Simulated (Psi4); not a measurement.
**CH2ClNSi: excited-state calculation (part 1 of 2)**

CH2ClNSi, SMILES N#C[SiH2]Cl, computed with TDDFT (PBE)/aug-pcseg-2, RKS (Psi4 1.11).

The geometry comes from this level: PBE0-D4/def2-TZVP.

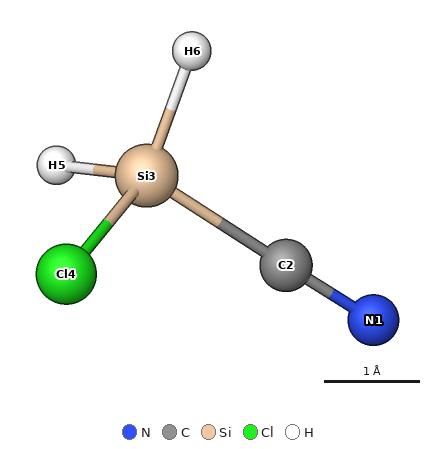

Fig. 1: The structure as given in the input (ball-and-stick view, seen at a tilt; atoms are numbered from 1 in the order of the input). Bond lengths as drawn: Cl–Si 2.03 Å, C–N 1.15 Å, C–Si 1.85 Å and H–Si 1.47 Å.

**Input (job.inp)**
```python
memory 1.6 GB

molecule {
  0 1
  N      0.718400    -2.181700     0.871400
  C      0.411500    -1.147500     0.468400
  Si    -0.052400     0.521300    -0.167200
  Cl    -1.890800     0.388400    -1.028300
  H      0.951900     0.912500    -1.173900
  H     -0.096700     1.443000     0.983200
  units angstrom
  symmetry c1
}

set basis aug-pcseg-2
set puream true
set scf_type df
set dft_radial_points 99
set dft_spherical_points 590
set save_jk true

from psi4.driver.procrouting.response.scf_response import tdscf_excitations
e_tot, wfn = energy("pbe", return_wfn=True)
states = tdscf_excitations(wfn, states=4, tda=False)
print_variables()
```

Launch command:
```bash
psi4 -i job.inp -o job.out -n 1
```

**The program's output**
```
Psi4 1.11 release

   => Loading Basis Set <=

    Name: AUG-PCSEG-2
    Role: ORBITAL
    Keyword: BASIS

         ---------------------------------------------------------
                                   SCF
                              RKS Reference
                        1 Threads,   1525 MiB Core
         ---------------------------------------------------------

  ==> Geometry <==

    Molecular point group: c1
    Full point group: C1

    Geometry (in Angstrom), charge = 0, multiplicity = 1:

       Center              X                  Y                   Z               Mass
    ------------   -----------------  -----------------  -----------------  -----------------
         N            1.287032767738    -2.030209033633     1.124304441235    14.003074004430
         C            0.980132767738    -0.996009033633     0.721304441235    12.000000000000
         SI           0.516232767738     0.672790966367     0.085704441235    27.976926534650
         CL          -1.322167232262     0.539890966367    -0.775395558765    34.968852682000
         H            1.520532767738     1.063990966367    -0.920995558765     1.007825032230
         H            0.471932767738     1.594490966367     1.236104441235     1.007825032230

  Running in c1 symmetry.

  Rotational constants: A =      0.38919  B =      0.08053  C =      0.06837 [cm^-1]
  Rotational constants: A =  11667.53486  B =   2414.15884  C =   2049.60985 [MHz]
  Nuclear repulsion =  175.856438503167283

  Charge       = 0
  Multiplicity = 1
  Electrons    = 46
  Nalpha       = 23
  Nbeta        = 23

  ==> Algorithm <==

  SCF Algorithm Type is DF.
  DIIS enabled.
  MOM disabled.
  Fractional occupation disabled.
  Guess Type is SAD.
  Energy threshold   = 1.00e-06
  Density threshold  = 1.00e-06
  Integral threshold = 1.00e-12

  ==> Primary Basis <==

  Basis Set: AUG-PCSEG-2
    Blend: AUG-PCSEG-2
    Number of shells: 78
    Number of basis functions: 238
    Number of Cartesian functions: 278
    Spherical Harmonics?: true
    Max angular momentum: 3

  ==> DFT Potential <==

   => LibXC <=

    Version 7.1.2

   => Composite Functional: PBE <=

    PBE GGA Exchange-Correlation Functional

    Deriv               =              1
    GGA                 =           TRUE
    Meta                =          FALSE

    Exchange Hybrid     =          FALSE
    MP2 Hybrid          =          FALSE

   => Exchange Functionals <=

    1.0000     XC_GGA_X_PBE

   => Correlation Functionals <=

    1.0000     XC_GGA_C_PBE

   => LibXC Density Thresholds  <==

    XC_GGA_C_PBE:  1.00E-12
    XC_GGA_X_PBE:  1.00E-15

   => Molecular Quadrature <=

    Radial Scheme          =       TREUTLER
    Pruning Scheme         =           NONE
    Nuclear Scheme         =       TREUTLER

    Blocking Scheme        =         OCTREE
    BS radius alpha        =              1
    Pruning alpha          =              1
    Radial Points          =             99
    Spherical Points       =            590
    Total Points           =         339580
    Total Blocks           =           2513
    Max Points             =            256
    Max Functions          =            234
    Weights Tolerance      =       1.00E-15

   => Loading Basis Set <=

    Name: (AUG-PCSEG-2 AUX)
    Role: JKFIT
    Keyword: DF_BASIS_SCF

  ==> Integral Setup <==

  DFHelper Memory: AOs need 0.198 GiB; user supplied 0.198 GiB.
  SCF_SUBTYPE=INCORE selected. In-core MEM_DF algorithm will be used.
  Using in-core AOs.

  ==> MemDFJK: Density-Fitted J/K Matrices <==

    J tasked:                   Yes
    K tasked:                    No
    wK tasked:                   No
    Memory [MiB]:               202
    Algorithm:                 Core
    Schwarz Cutoff:           1E-12
    Mask sparsity (%):       1.5959
    Fitting Condition:        1E-10

   => Auxiliary Basis Set <=

  Basis Set: (AUG-PCSEG-2 AUX)
    Blend: DEF2-UNIVERSAL-JKFIT
    Number of shells: 138
    Number of basis functions: 444
    Number of Cartesian functions: 532
    Spherical Harmonics?: true
    Max angular momentum: 4

  Cached 33.3% of DFT collocation blocks in 0.623 [GiB].

  Minimum eigenvalue in the overlap matrix is 3.1225216986E-05.
  Reciprocal condition number of the overlap matrix is 2.9625425453E-06.
    Using symmetric orthogonalization.

  ==> Pre-Iterations <==

  SCF Guess: Superposition of Atomic Densities via on-the-fly atomic UHF (no occupation information).

   -------------------------
    Irrep   Nso     Nmo
   -------------------------
     A        238     238
   -------------------------
    Total     238     238
   -------------------------

  ==> Iterations <==

                           Total Energy        Delta E     RMS |[F,P]|

   @DF-RKS iter SAD:  -842.92310640256346   -8.42923e+02   0.00000e+00
   @DF-RKS iter   1:  -843.15594547750788   -2.32839e-01   2.98581e-03 DIIS/ADIIS
   @DF-RKS iter   2:  -842.69364071603718    4.62305e-01   4.67203e-03 DIIS/ADIIS
   @DF-RKS iter   3:  -843.27729331119974   -5.83653e-01   2.24340e-03 DIIS/ADIIS
   @DF-RKS iter   4:  -843.39821136536375   -1.20918e-01   7.38485e-04 DIIS/ADIIS
   @DF-RKS iter   5:  -843.41122645453049   -1.30151e-02   2.02593e-04 DIIS/ADIIS
   @DF-RKS iter   6:  -843.41231117824861   -1.08472e-03   5.23178e-05 DIIS
   @DF-RKS iter   7:  -843.41239183157506   -8.06533e-05   1.18534e-05 DIIS
   @DF-RKS iter   8:  -843.41239531258236   -3.48101e-06   4.71382e-06 DIIS
   @DF-RKS iter   9:  -843.41239595429158   -6.41709e-07   8.18217e-07 DIIS
  Energy and wave function converged.

  ==> Post-Iterations <==

   Electrons on quadrature grid:
      Ntotal   =   45.9999997294 ; deviation = -2.706e-07

    Orbital Energies [Eh]
    ---------------------

    Doubly Occupied:

       1A   -100.675333     2A    -65.459304     3A    -14.005777
       4A     -9.921174     5A     -9.200727     6A     -7.021132
       7A     -7.014834     8A     -7.014640     9A     -5.122018
      10A     -3.533525    11A     -3.531483    12A     -3.529415
      13A     -0.844411    14A     -0.786375    15A     -0.562965
      16A     -0.434227    17A     -0.388405    18A     -0.381017
      19A     -0.336824    20A     -0.329220    21A     -0.328953
      22A     -0.311533    23A     -0.305990

    Virtual:

      24A     -0.088632    25A     -0.068660    26A     -0.033263
      27A     -0.024345    28A     -0.009884    29A      0.006968
      30A      0.012745    31A      0.019954    32A      0.029693
      33A      0.030367    34A      0.041624    35A      0.043045
      36A      0.048379    37A      0.050517    38A      0.056250
      39A      0.072450    40A      0.077301    41A      0.077994
      42A      0.089679    43A      0.101006    44A      0.102727
      45A      0.107312    46A      0.110720    47A      0.119742
      48A      0.125070    49A      0.131370    50A      0.141724
      51A      0.143288    52A      0.149387    53A      0.156725
      54A      0.162313    55A      0.169891    56A      0.192207
      57A      0.195916    58A      0.199085    59A      0.201535
      60A      0.203505    61A      0.208064    62A      0.226388
      63A      0.228954    64A      0.231468    65A      0.236814
      66A      0.236980    67A      0.252208    68A      0.265506
      69A      0.282629    70A      0.292344    71A      0.300972
      72A      0.302437    73A      0.317777    74A      0.321294
      75A      0.328063    76A      0.341367    77A      0.342443
      78A      0.344594    79A      0.358532    80A      0.361739
      81A      0.371971    82A      0.380197    83A      0.382882
      84A      0.399489    85A      0.412442    86A      0.415430
      87A      0.418031    88A      0.431629    89A      0.436901
      90A      0.439953    91A      0.442437    92A      0.444549
      93A      0.448844    94A      0.465690    95A      0.465886
      96A      0.478347    97A      0.487944    98A      0.494792
      99A      0.505198   100A      0.511466   101A      0.518345
     102A      0.522908   103A      0.531380   104A      0.541175
     105A      0.553520   106A      0.555912   107A      0.576184
     108A      0.590860   109A      0.597092   110A      0.634817
     111A      0.637642   112A      0.652514   113A      0.652835
     114A      0.664934   115A      0.668504   116A      0.678581
     117A      0.687881   118A      0.703845   119A      0.717800
     120A      0.728401   121A      0.731378   122A      0.749769
     123A      0.759252   124A      0.763271   125A      0.785013
     126A      0.787059   127A      0.797338   128A      0.826514
     129A      0.853700   130A      0.877812   131A      0.879005
     132A      0.906333   133A      0.908868   134A      0.914007
     135A      0.919971   136A      0.946490   137A      0.961388
     138A      0.971421   139A      0.987039   140A      1.021688
     141A      1.022952   142A      1.104277   143A      1.129416
     144A      1.225935   145A      1.248867   146A      1.281226
     147A      1.298833   148A      1.331963   149A      1.427701
     150A      1.484898   151A      1.496595   152A      1.500952
     153A      1.518041   154A      1.525550   155A      1.557138
     156A      1.599615   157A      1.637228   158A      1.673074
     159A      1.729182   160A      1.763512   161A      1.796354
     162A      1.835914   163A      1.852893   164A      1.882667
     165A      1.918143   166A      2.017445   167A      2.017716
     168A      2.081215   169A      2.102581   170A      2.175663
     171A      2.186190   172A      2.192337   173A      2.204544
     174A      2.221666   175A      2.245433   176A      2.308489
     177A      2.324933   178A      2.336164   179A      2.359196
     180A      2.433500   181A      2.468076   182A      2.565593
     183A      2.750266   184A      2.793554   185A      3.096107
     186A      3.142355   187A      3.143515   188A      3.195441
     189A      3.199196   190A      3.201610   191A      3.206599
     192A      3.330055   193A      3.420476   194A      3.580410
     195A      3.583972   196A      3.595434   197A      3.603633
     198A      3.669817   199A      3.677677   200A      3.711424
     201A      3.738221   202A      3.740727   203A      3.751552
     204A      3.818872   205A      3.842437   206A      3.890090
     207A      3.967498   208A      4.002020   209A      4.148778
     210A      4.175421   211A      4.204896   212A      4.217887
     213A      4.228408   214A      4.284636   215A      4.296711
     216A      4.377457   217A      4.379990   218A      4.385875
     219A      4.408572   220A      4.424386   221A      4.483764
     222A      4.570519   223A      4.575792   224A      4.686126
     225A      4.698844   226A      4.849068   227A      5.090206
     228A      5.101865   229A      5.104002   230A      5.171218
     231A      5.368598   232A      5.375690   233A      5.515862
     234A      5.531439   235A      6.358060   236A      7.570127
     237A     15.374699   238A     33.522137
```

Cost: the Psi4 run behind this (6 atoms in its input) took 4.9 min of wall time on one thread of Intel Xeon Platinum 8124M (Skylake/Cascade Lake). The host was shared with other jobs, which can slow a run.
